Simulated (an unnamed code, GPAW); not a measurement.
# STM contrast on La/Ag(100)

Wanted: filled- and empty-state images of La/Ag(100), with its work function.

Method: unnamed-code plane waves; slab in vacuum with a dipole correction, relaxation; PAW set soft_1, in the first sound run; inputs show where later runs differ, in GPAW 26.7.0 and the unnamed code.

## 1. The structure

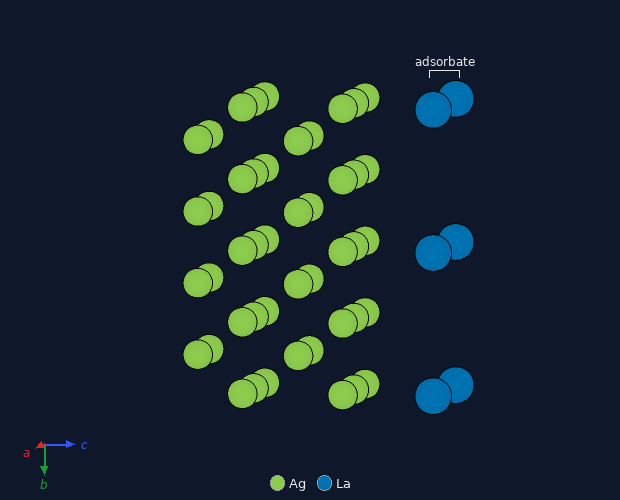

The starting structure, seen from the side, with the c axis across the page (silver green, lanthanum blue). 1×2×1 cells are drawn. Some periodic images of atoms are drawn too.

The cell holds 17 atoms: 16 Ag and 1 La. Its edges and angles: a = 5.784 Å, b = 5.784 Å, c = 25.831 Å, α = 90.0°, β = 90.0°, γ = 90.0°. Vacuum lies along c.

## 2. Relaxing the atoms

Forces are removed first; all later runs use this geometry. The lowest 12 atoms are held at bulk positions and keep their forces.

The input, input.yaml:

```yaml
crystal:
  lattice:
    - [5.7841334701, 0.0, 0.0]
    - [0.0, 5.7841334701, 0.0]
    - [0.0, 0.0, 25.831]
  atoms:
    - { symbol: Ag, position: [0.25, 0.25, 0.3097053927] }
    - { symbol: Ag, position: [0.0, 0.0, 0.3888738338] }
    - { symbol: Ag, position: [0.25, 0.25, 0.4680422748] }
    - { symbol: Ag, position: [0.0, 0.0, 0.5472107158] }
    - { symbol: Ag, position: [0.25, 0.75, 0.3097053927] }
    - { symbol: Ag, position: [0.0, 0.5, 0.3888738338] }
    - { symbol: Ag, position: [0.25, 0.75, 0.4680422748] }
    - { symbol: Ag, position: [0.0, 0.5, 0.5472107158] }
    - { symbol: Ag, position: [0.75, 0.25, 0.3097053927] }
    - { symbol: Ag, position: [0.5, 0.0, 0.3888738338] }
    - { symbol: Ag, position: [0.75, 0.25, 0.4680422748] }
    - { symbol: Ag, position: [0.5, 0.0, 0.5472107158] }
    - { symbol: Ag, position: [0.75, 0.75, 0.3097053927] }
    - { symbol: Ag, position: [0.5, 0.5, 0.3888738338] }
    - { symbol: Ag, position: [0.75, 0.75, 0.4680422748] }
    - { symbol: Ag, position: [0.5, 0.5, 0.5472107158] }
    - { symbol: La, position: [0.0, 0.0, 0.6902946073] }
kpoints:
  mp_grid: { grid: [6, 6, 1] }
hamiltonian:
  xc: pbe
  pseudopotentials: { kind: paw, paw: { folder: soft_1 } }
scf:
  occupations: { method: fermi_dirac, width: 0.1 }
efield:
  axis: 3
  dipole_correction: true
  ramp_width: 0.05
relax:
  f_tol: 0.02
  max_steps: 60
  constraints: [{ sites: [0, 1, 2, 4, 5, 6, 8, 9, 10, 12, 13, 14] }]
output:
  write_potential: true
  write_density: true
  volumetric_format: npy
```

Command:

```console
> dft run input.yaml --threads 4 --pin off --max-ram 8192MiB --backend cpu --events-out ev --progress --plain --runs-dir out
```

Numbers of over 12 decimals in the logs are rounded to 6 here.

Log:

```text
Engine: dft, aarch64-unknown-linux-gnu
Pseudopotentials: kind: paw
Pseudopotential: Ag, paw, valence charge 19, recommended cutoff 420 eV (normal), soft_1/Ag.paw
Pseudopotential: La, paw, valence charge 11, recommended cutoff 420 eV (normal), soft_1/La.paw
Functional definition: PBE
  parameter kappa = 0.804
  parameter beta = 0.066725
  exchange = pbe_x(kappa = kappa, mu = beta*pi^2/3)
  correlation = pbe_c(beta = beta)
Crystal: 17 atoms, lattice volume = 864.207 Å³
Basis set: ecut = 420 eV, 16931 PW (Γ), exchange–correlation on 80×80×360 points (8 copies of the dense FFT grid, shifted against one another)
Bands: 189, of which v1, the nominal top of the filled ones, is band 158 counted from 1 (157 counted from 0)
Symmetry: 8 space group operations
Space group: P4mm (ITA 99), of the structure as read, at distance tolerance 9.5e-5 Å
k-points: 10 of 36
Non-local potential: Ag, projectors of the file, l = 0: 3, l = 1: 2, l = 2: 2, l = 3: 1
Non-local potential: La, projectors of the file, l = 0: 3, l = 1: 2, l = 2: 2, l = 3: 3
PAW form: soft (Blöchl's): semilocal exchange-correlation on the pseudo side does not see the compensation charge
PAW one-centre angular grid: Ag, 590 points (default); XC on 64 Gauss nodes
PAW one-centre angular grid: La, 590 points (default); XC on 64 Gauss nodes
Initial density: superposition of atomic densities (neutral atoms: chi_scale 0, normalization atom)
Initial wavefunctions: pseudopotential atomic-orbital guess
Functional: x = pbe(κ = 0.804, μ = 0.219515), c = pbe(β = 0.066725)
SCF iter   1: F=—  HF=-127698.745133 eV  |F-HF|=—  |Δ(HF+E_count)|=         —  Δρ=3.38e-2  dr2=4.22e1  ethr=3.10e-3  p=-0.000 e·Å  D=-1.84e-7 V/Å  ΔV_dip=0.00 eV  dr2_dipole=1.73e1  V_vac-E_F(+/−)=4.24/4.24 eV  ⟨swp⟩=6.9  Hψ=7455  notcnv=0  defer=15
efield: sawtooth ramp at fractional position 0.9750 (placed from the atoms, in the widest stretch of the axis that holds none; the zero of the levels goes with the place), width 0.0500; the density the first Hamiltonian is built on has a dipole p = -0.000 e·Å; the dipole correction subtracts the counter field D = -1.84e-7 V/Å, which shifts the + side's vacuum level by +0.00 eV against the − side's; the planar-averaged density in the ramp window peaks in size at 2.7e-6 e/Å³
preconditioner: auto → LDOS  [metal: Δε(μ)=0.038 eV  Ē_g=6.783 eV  σ=0.100 eV  W_gap=0.10  n_scr=174 (ndim 8)  ℏωp=17.2 eV  f_vac=0.562  D(μ)=7.40/eV (n_scr^D=30)  β→1.0]
SCF iter   2: F=—  HF=-127701.289875 eV  |F-HF|=—  |Δ(HF+E_count)|=    2.54e0  Δρ=4.85e-2  dr2=1.04e2  ethr=3.10e-3  p=0.581 e·Å  D=1.22e-1 V/Å  ΔV_dip=-3.14 eV  dr2_dipole=5.35e1  V_vac-E_F(+/−)=1.85/4.99 eV  ⟨swp⟩=3.7  Hψ=4751  notcnv=0  defer=48  recentre
SCF iter   3: F=—  HF=-127694.741490 eV  |F-HF|=—  |Δ(HF+E_count)|=    6.55e0  Δρ=2.68e-2  dr2=7.82e0  ethr=3.10e-3  p=0.152 e·Å  D=3.18e-2 V/Å  ΔV_dip=-0.82 eV  dr2_dipole=2.83e-1  V_vac-E_F(+/−)=3.56/4.38 eV  ⟨swp⟩=3.0  Hψ=4988  notcnv=0  defer=62
SCF iter   4: F=—  HF=-127694.281066 eV  |F-HF|=—  |Δ(HF+E_count)|=   4.60e-1  Δρ=4.60e-3  dr2=3.20e0  ethr=2.48e-3  p=0.188 e·Å  D=3.93e-2 V/Å  ΔV_dip=-1.01 eV  dr2_dipole=1.83e0  V_vac-E_F(+/−)=3.25/4.27 eV  ⟨swp⟩=2.4  Hψ=2289  notcnv=0  defer=49
SCF iter   5: F=—  HF=-127694.249498 eV  |F-HF|=—  |Δ(HF+E_count)|=   3.16e-2  Δρ=6.07e-3  dr2=7.12e-1  ethr=1.01e-3  p=0.243 e·Å  D=5.09e-2 V/Å  ΔV_dip=-1.31 eV  dr2_dipole=1.85e-1  V_vac-E_F(+/−)=2.97/4.28 eV  ⟨swp⟩=2.3  Hψ=2002  notcnv=0  defer=49
SCF iter   6: F=—  HF=-127694.203191 eV  |F-HF|=—  |Δ(HF+E_count)|=   4.63e-2  Δρ=2.11e-3  dr2=4.68e-2  ethr=2.26e-4  p=0.263 e·Å  D=5.51e-2 V/Å  ΔV_dip=-1.42 eV  dr2_dipole=6.49e-4  V_vac-E_F(+/−)=2.87/4.29 eV  ⟨swp⟩=1.8  Hψ=2124  notcnv=0  defer=38
SCF iter   7: F=—  HF=-127694.206246 eV  |F-HF|=—  |Δ(HF+E_count)|=   3.05e-3  Δρ=1.67e-3  dr2=4.43e-2  ethr=1.49e-5  p=0.264 e·Å  D=5.52e-2 V/Å  ΔV_dip=-1.43 eV  dr2_dipole=3.75e-3  V_vac-E_F(+/−)=2.84/4.26 eV  ⟨swp⟩=2.0  Hψ=3063  notcnv=0  defer=39
SCF iter   8: F=—  HF=-127694.206047 eV  |F-HF|=—  |Δ(HF+E_count)|=   1.99e-4  Δρ=1.95e-3  dr2=6.01e-2  ethr=1.41e-5  p=0.267 e·Å  D=5.60e-2 V/Å  ΔV_dip=-1.45 eV  dr2_dipole=8.42e-3  V_vac-E_F(+/−)=2.82/4.27 eV  ⟨swp⟩=1.0  Hψ=1847  notcnv=0  defer=39
SCF iter   9: F=—  HF=-127694.205081 eV  |F-HF|=—  |Δ(HF+E_count)|=   9.66e-4  Δρ=1.09e-3  dr2=2.63e-2  ethr=1.41e-5  p=0.271 e·Å  D=5.66e-2 V/Å  ΔV_dip=-1.46 eV  dr2_dipole=6.66e-3  V_vac-E_F(+/−)=2.80/4.26 eV  ⟨swp⟩=1.0  Hψ=1847  notcnv=0  defer=39
SCF iter  10: F=—  HF=-127694.204665 eV  |F-HF|=—  |Δ(HF+E_count)|=   4.16e-4  Δρ=5.48e-4  dr2=6.69e-3  ethr=8.36e-6  p=0.271 e·Å  D=5.67e-2 V/Å  ΔV_dip=-1.47 eV  dr2_dipole=1.73e-3  V_vac-E_F(+/−)=2.79/4.26 eV  ⟨swp⟩=1.0  Hψ=1847  notcnv=0  defer=39
SCF iter  11: F=—  HF=-127694.204274 eV  |F-HF|=—  |Δ(HF+E_count)|=   3.91e-4  Δρ=1.48e-4  dr2=2.54e-4  ethr=2.12e-6  p=0.271 e·Å  D=5.67e-2 V/Å  ΔV_dip=-1.47 eV  dr2_dipole=9.18e-6  V_vac-E_F(+/−)=2.79/4.26 eV  ⟨swp⟩=1.0  Hψ=1870  notcnv=0  defer=40
SCF iter  12: F=-127694.204263 eV  HF=-127694.204263 eV  |F-HF|=2.22e-7  |Δ(HF+E_count)|=   1.10e-5  Δρ=1.25e-5  dr2=2.14e-6  ethr=3.17e-9  p=0.271 e·Å  D=5.68e-2 V/Å  ΔV_dip=-1.47 eV  dr2_dipole=5.53e-7  V_vac-E_F(+/−)=2.79/4.26 eV  ⟨swp⟩=9.9  Hψ=16202  notcnv=0
SCF 1 converged in 12 iterations: F = -127694.204263 eV  dr2 = 2.14e-6
  greatest PAW one-centre occupation: 1.001 electrons in one spin orbital (limit 2), on the Ag atom at site 14 (counted from 0), in its partial waves of l = 0
relax step   1: F+E_penalty+E_count = -127694.20426252 eV  Δ(F+E_penalty+E_count) = +0.000e0 eV  max|allowed force component| = 1.152e0 eV/Å  Δτ_max = 0.0000 Å  (12 SCF iters, dr2 threshold 1.00e-5 eV, accepted)
Initial density: handed on by an earlier stage of this run
Initial wavefunctions: those handed on with the density
iter 1 solved again at ethr=4.55e-5 eV; its pass at ethr=3.10e-3 eV (dr2=1.43e-1 eV) is discarded
SCF iter   1: F=—  HF=-127694.489989 eV  |F-HF|=—  |Δ(HF+E_count)|=         —  Δρ=3.08e-3  dr2=1.51e-1  ethr=4.55e-5  p=0.271 e·Å  D=5.68e-2 V/Å  ΔV_dip=-1.47 eV  dr2_dipole=4.88e-3  V_vac-E_F(+/−)=2.80/4.27 eV  ⟨swp⟩=1.7  Hψ=6084  notcnv=0  defer=34
efield: sawtooth ramp at fractional position 0.9750 (handed on by an earlier solve), width 0.0500; the density the first Hamiltonian is built on has a dipole p = 0.271 e·Å; the dipole correction subtracts the counter field D = 5.68e-2 V/Å, which shifts the + side's vacuum level by -1.47 eV against the − side's; the planar-averaged density in the ramp window peaks in size at 4.8e-6 e/Å³
[...]
relax step   7: F+E_penalty+E_count = -127695.70398619 eV  Δ(F+E_penalty+E_count) = -1.498e-1 eV  max|allowed force component| = 4.627e-1 eV/Å  Δτ_max = 0.2000 Å  (6 SCF iters, dr2 threshold 1.00e-4 eV, accepted)
relax step   8: F+E_penalty+E_count = -127695.73603763 eV  Δ(F+E_penalty+E_count) = -3.205e-2 eV  max|allowed force component| = 3.915e-2 eV/Å  Δτ_max = 0.1358 Å  (6 SCF iters, dr2 threshold 5.65e-5 eV, accepted)
relax step   9: F+E_penalty+E_count = -127695.73604932 eV  Δ(F+E_penalty+E_count) = -1.168e-5 eV  max|allowed force component| = 3.854e-2 eV/Å  Δτ_max = 0.0000 Å  (5 SCF iters, accepted)
relax step  10: F+E_penalty+E_count = -127695.73791314 eV  Δ(F+E_penalty+E_count) = -1.864e-3 eV  max|allowed force component| = 3.354e-2 eV/Å  Δτ_max = 0.0434 Å  (8 SCF iters, accepted)
relax step  11: F+E_penalty+E_count = -127695.73786262 eV  Δ(F+E_penalty+E_count) = +5.052e-5 eV  max|allowed force component| = 5.614e-2 eV/Å  Δτ_max = 0.0063 Å  (5 SCF iters, dr2 threshold 8.52e-7 eV, rejected (line search))
SCF iter   1: F=—  HF=-127695.738194 eV  |F-HF|=—  |Δ(HF+E_count)|=         —  Δρ=8.88e-5  dr2=7.92e-5  ethr=1.98e-7  p=0.365 e·Å  D=7.64e-2 V/Å  ΔV_dip=-1.97 eV  dr2_dipole=2.66e-7  V_vac-E_F(+/−)=2.26/4.24 eV  ⟨swp⟩=3.0  Hψ=3818  notcnv=0  defer=54
efield: sawtooth ramp at fractional position 0.9750 (handed on by an earlier solve), width 0.0500; the density the first Hamiltonian is built on has a dipole p = 0.365 e·Å; the dipole correction subtracts the counter field D = 7.64e-2 V/Å, which shifts the + side's vacuum level by -1.97 eV against the − side's; the planar-averaged density in the ramp window peaks in size at 3.3e-6 e/Å³
preconditioner: auto → LDOS  [metal: Δε(μ)=0.068 eV  Ē_g=6.823 eV  σ=0.100 eV  W_gap=0.16  n_scr=174 (ndim 8)  ℏωp=17.2 eV  f_vac=0.579  D(μ)=8.16/eV (n_scr^D=30)  β→1.0]
SCF iter   2: F=—  HF=-127695.738012 eV  |F-HF|=—  |Δ(HF+E_count)|=   1.82e-4  Δρ=1.00e-4  dr2=9.30e-5  ethr=2.51e-8  p=0.365 e·Å  D=7.64e-2 V/Å  ΔV_dip=-1.97 eV  dr2_dipole=1.19e-7  V_vac-E_F(+/−)=2.26/4.24 eV  ⟨swp⟩=2.7  Hψ=3842  notcnv=0  defer=54
SCF iter   3: F=—  HF=-127695.737996 eV  |F-HF|=—  |Δ(HF+E_count)|=   1.57e-5  Δρ=2.99e-5  dr2=7.88e-6  ethr=2.51e-8  p=0.365 e·Å  D=7.64e-2 V/Å  ΔV_dip=-1.97 eV  dr2_dipole=5.27e-8  V_vac-E_F(+/−)=2.26/4.24 eV  ⟨swp⟩=2.0  Hψ=3414  notcnv=0  defer=54
SCF iter   4: F=—  HF=-127695.737995 eV  |F-HF|=—  |Δ(HF+E_count)|=   1.80e-6  Δρ=5.25e-6  dr2=3.43e-7  ethr=2.50e-9  p=0.365 e·Å  D=7.64e-2 V/Å  ΔV_dip=-1.97 eV  dr2_dipole=2.43e-8  V_vac-E_F(+/−)=2.26/4.24 eV  ⟨swp⟩=2.8  Hψ=3469  notcnv=0  defer=54
SCF iter   5: F=-127695.737995 eV  HF=-127695.737995 eV  |F-HF|=1.80e-8  |Δ(HF+E_count)|=   2.04e-9  Δρ=1.84e-6  dr2=5.07e-8  ethr=3.17e-11  p=0.365 e·Å  D=7.64e-2 V/Å  ΔV_dip=-1.97 eV  dr2_dipole=2.28e-9  V_vac-E_F(+/−)=2.26/4.24 eV  ⟨swp⟩=10.0  Hψ=13649  notcnv=0
SCF 12 converged in 5 iterations: F = -127695.737995 eV  dr2 = 5.07e-8
relax step  12: F+E_penalty+E_count = -127695.73799453 eV  Δ(F+E_penalty+E_count) = -8.140e-5 eV  max|allowed force component| = 4.059e-3 eV/Å  Δτ_max = 0.0030 Å  (5 SCF iters, accepted)
NSCF: frozen V_eff on 10 k-points
the band table was solved once a step of the walk had ended and its energy, with any forces and stress, was formed, with the checks that follow a solve (7944 applications of the Hamiltonian). They found nothing against the state; the energy, forces and stress were not computed again (output.eigenvalues in the input reference)
WARN: The output density's exchange-correlation potential varies sharply where the density is thin. Do not read a vacuum level from v_tot or v_xc, or from such a field of the output density. On a cell that repeats whose density bears no net charge and no dipole along the vacuum's axis use v_es (v_loc + v_h of the components); under efield.dipole_correction with no amplitude use v_es + v_field, which holds any externa [...]
SCF converged after 5 iterations
Free energy (F): -127695.737995 eV
Harris-Foulkes:  -127695.737995 eV  (|F-HF|=1.80e-8)
Internal energy: -127695.445478 eV  (E = F + TS)
E sigma→0 (E₀):  -127695.591736 eV
Entropy (-TS):   -0.292517 eV (-17.207 meV/atom)
Fermi energy:    3.926568 eV
Dipole field:    D = 0.076377 V/Å  (p = 0.364771 e·Å, saw-weighted, corrected)
Work function:   Φ+ = 2.2631 eV   Φ− = 4.2360 eV
Levels:          The Fermi level and band energies are counted from a zero that moves with the ramp; work functions are not
--- Per-component energies (eV) ---
  E_band       = -7919.913485
  E_kinetic    = 7661.095228
  E_local      = -539761.879035  (includes V_loc(G=0)·N_el)
  E_nonlocal   = 598.975337
  E_hartree    = 267490.616149
  E_xc         = -2677.255446
  E_vxc        = -3351.478715  (∫ρ·V_xc dr)
  E_paw        = -68709.429931  (= ΣΔE_a)
  E_vpaw       = -8086.595363  (= ΣTr[D̂ρ^β])
  E_aug_tail   = 0.006011  (compensation charges beyond the density's cutoff)
  E_efield     = 0.013930  (sawtooth field / dipole correction)
  E_vefield    = 38.701950  (∫n·V_field dr)
  E_ewald      = 207702.412280
  E_smearing   = -0.292517  (= −TS)
  E_closure    = -0.000000  (closes the sum)
  Σ components = -127695.737995   (vs F -127695.737995, Δ=0.00e0)
--- Forces (eV/Å), atoms counted from 1 ---
  atom   1  Ag    -0.01230014    -0.01230014    -0.10443567
  atom   2  Ag    -0.00000000     0.00000000    -0.09113579
  atom   3  Ag     0.34317271     0.34317271     0.18808195
  atom   4  Ag    -0.00000000     0.00000000     0.00189642
  atom   5  Ag    -0.01230014     0.01230014    -0.10443567
  atom   6  Ag    -0.00000000     0.00000000    -0.10401767
  atom   7  Ag     0.34317271    -0.34317271     0.18808195
  atom   8  Ag    -0.00000000     0.00000000    -0.00057604
  atom   9  Ag     0.01230014    -0.01230014    -0.10443567
  atom  10  Ag     0.00000000     0.00000000    -0.10401767
  atom  11  Ag    -0.34317271     0.34317271     0.18808195
  atom  12  Ag     0.00000000     0.00000000    -0.00057604
  atom  13  Ag     0.01230014     0.01230014    -0.10443567
  atom  14  Ag     0.00000000     0.00000000    -0.03720400
  atom  15  Ag    -0.34317271    -0.34317271     0.18808195
  atom  16  Ag     0.00000000     0.00000000     0.00405903
  atom  17  La    -0.00000000     0.00000000    -0.00301879
  max |Σ_I F_I| component: 5.43e-6 eV/Å
--- Band table (eV; the first three rows and the last of 10) ---
  k-point 0: bands = [... 154 lower, 3.5041, 3.6106, 3.6106, 3.6406, 3.8033, 4.0836, 4.1462, 4.2571, ... 27 higher]
  k-point 1: bands = [... 154 lower, 3.5649, 3.6280, 3.8235, 3.8490, 4.0479, 4.3507, 4.3916, 4.4424, ... 27 higher]
  k-point 2: bands = [... 154 lower, 3.4461, 3.9309, 4.0152, 4.1909, 4.3876, 4.3906, 4.4325, 4.4460, ... 27 higher]
  k-point 9: bands = [... 154 lower, 2.0814, 2.2153, 3.5133, 3.6716, 3.7448, 3.7448, 4.4337, 4.4372, ... 27 higher]
--- Relaxed structure (12 steps of the walk, 11 accepted, 0 SCFs on fresh bases) ---
  F+E_penalty+E_count = -127695.73799453 eV   max|allowed force component| = 4.059e-3 eV/Å
  atoms:
    - { symbol: Ag, position: [0.25, 0.25, 0.3097053927] }
    - { symbol: Ag, position: [0.0, 0.0, 0.3888738338] }
    - { symbol: Ag, position: [0.25, 0.25, 0.4680422748] }
    - { symbol: Ag, position: [0, 0.0, 0.537315] }
    - { symbol: Ag, position: [0.25, 0.75, 0.3097053927] }
    - { symbol: Ag, position: [0.0, 0.5, 0.3888738338] }
    - { symbol: Ag, position: [0.25, 0.75, 0.4680422748] }
    - { symbol: Ag, position: [0, 0.5, 0.563756] }
    - { symbol: Ag, position: [0.75, 0.25, 0.3097053927] }
    - { symbol: Ag, position: [0.5, 0.0, 0.3888738338] }
    - { symbol: Ag, position: [0.75, 0.25, 0.4680422748] }
    - { symbol: Ag, position: [0.5, 0.0, 0.563756] }
    - { symbol: Ag, position: [0.75, 0.75, 0.3097053927] }
    - { symbol: Ag, position: [0.5, 0.5, 0.3888738338] }
    - { symbol: Ag, position: [0.75, 0.75, 0.4680422748] }
    - { symbol: Ag, position: [0.5, 0.5, 0.555490] }
    - { symbol: La, position: [0, 0.0, 0.640735] }
```

Elapsed: 7.4 min, on 4 threads of Arm Neoverse V2, shared host; peak memory 3.6 GiB; 29 min of CPU time.

Step by step:

| step | energy less that of the first step (eV) | largest force component (eV/Å) |
| --- | --- | --- |
| 1 | 0.0000 | 1.1518 |
| 2 | -0.2693 | 1.3062 |
| 3 | -0.5738 | 1.3876 |
| 4 | -0.8651 | 1.3627 |
| 5 | -1.1245 | 1.0794 |
| 6 | -1.3500 | 0.9005 |
| 7 | -1.4997 | 0.4627 |
| 8 | -1.5318 | 0.0391 |
| 9 | -1.5318 | 0.0385 |
| 10 | -1.5336 | 0.0335 |
| 11 | -1.5336 | 0.0561 |
| 12 | -1.5337 | 0.0041 |

Relaxation step 11 was tried and not accepted.

The run keeps the 8 symmetry operations that it works with, so distortions that break them were not tested.

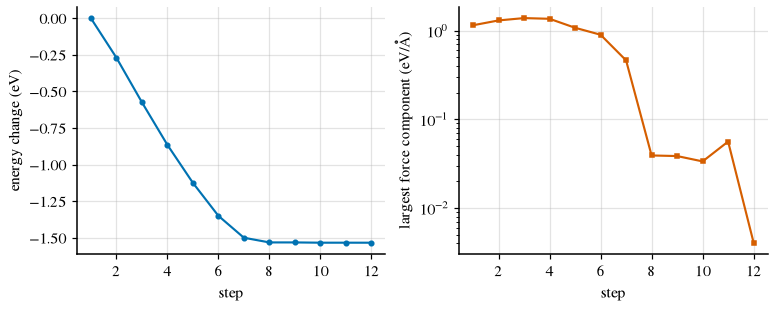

Energy and largest force along the relaxation.

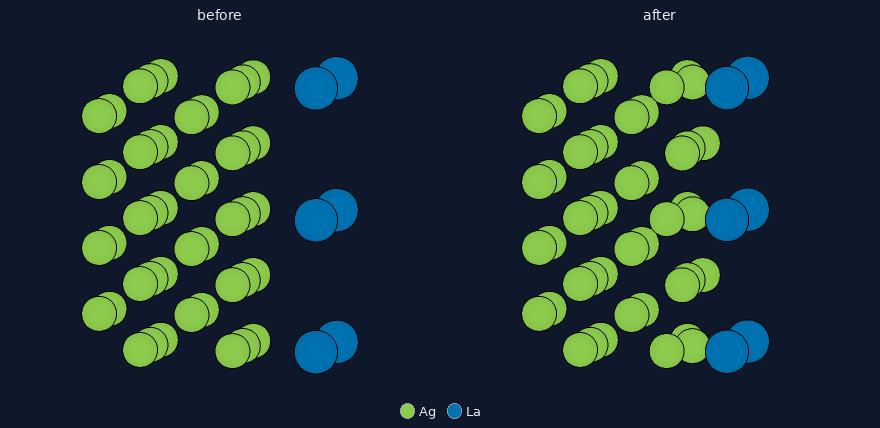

The structure before and after the relaxation, drawn at the same scale.

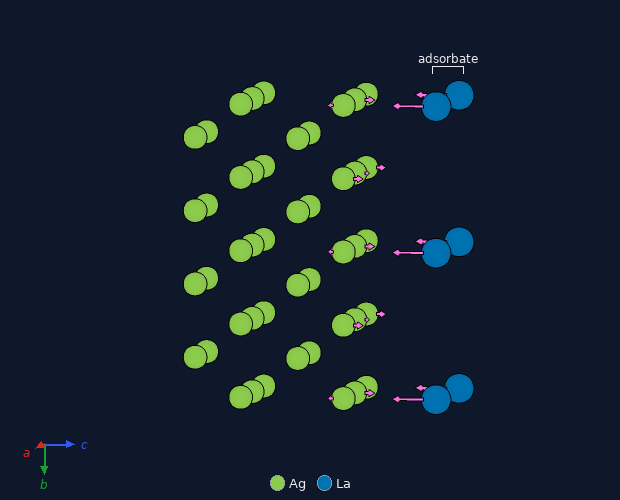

Displacements in the relaxation, scaled; the longest in the cell stands for 1.28 Å. 1×2×1 cells are drawn. Some periodic images of atoms are drawn too.

The atoms that moved most (Å):

| atom | dx | dy | dz | length |
| --- | --- | --- | --- | --- |
| La17 | 0.000 | 0.000 | -1.280 | 1.280 |
| Ag8 | 0.000 | 0.000 | 0.427 | 0.427 |
| Ag12 | 0.000 | 0.000 | 0.427 | 0.427 |
| Ag4 | 0.000 | 0.000 | -0.256 | 0.256 |
| Ag16 | 0.000 | 0.000 | 0.214 | 0.214 |

The relaxed structure:

```cif
data_structure
_symmetry_space_group_name_H-M 'P 1'
_symmetry_Int_Tables_number 1
_cell_length_a 5.7841
_cell_length_b 5.7841
_cell_length_c 25.8310
_cell_angle_alpha 90.000
_cell_angle_beta 90.000
_cell_angle_gamma 90.000
_cell_volume 864.21
loop_
_atom_site_label
_atom_site_type_symbol
_atom_site_fract_x
_atom_site_fract_y
_atom_site_fract_z
_atom_site_occupancy
Ag1 Ag 0.25000 0.25000 0.30971 1
Ag2 Ag 0.00000 0.00000 0.38887 1
Ag3 Ag 0.25000 0.25000 0.46804 1
Ag4 Ag 0.00000 0.00000 0.53732 1
Ag5 Ag 0.25000 0.75000 0.30971 1
Ag6 Ag 0.00000 0.50000 0.38887 1
Ag7 Ag 0.25000 0.75000 0.46804 1
Ag8 Ag 0.00000 0.50000 0.56376 1
Ag9 Ag 0.75000 0.25000 0.30971 1
Ag10 Ag 0.50000 0.00000 0.38887 1
Ag11 Ag 0.75000 0.25000 0.46804 1
Ag12 Ag 0.50000 0.00000 0.56376 1
Ag13 Ag 0.75000 0.75000 0.30971 1
Ag14 Ag 0.50000 0.50000 0.38887 1
Ag15 Ag 0.75000 0.75000 0.46804 1
Ag16 Ag 0.50000 0.50000 0.55549 1
La17 La 0.00000 0.00000 0.64074 1
```

Numbers from this step:

```yaml
free_energy: -127695.7380 eV
smearing_term_ts: 0.2925 eV
symmetry_operations: 8
upper_work_function: 2.263 eV
lower_work_function: 4.236 eV
dipole_along_the_normal: 0.3648 e·Å
dipole_field: 0.07638 V/Å
vacuum_level_above: 6.190 eV
vacuum_level_below: 8.163 eV
```

[end of part 1 of 3]

[Logs are printed without paths, hosts, clocks, repeated set-up lines and the standing remarks that a program may print on its own settings, such as how far it seeks lower states.]

[Hosts, paths, dates, database ids (printed as entryN), source tags and the programs' standing remarks are cut or masked in the printed files.]
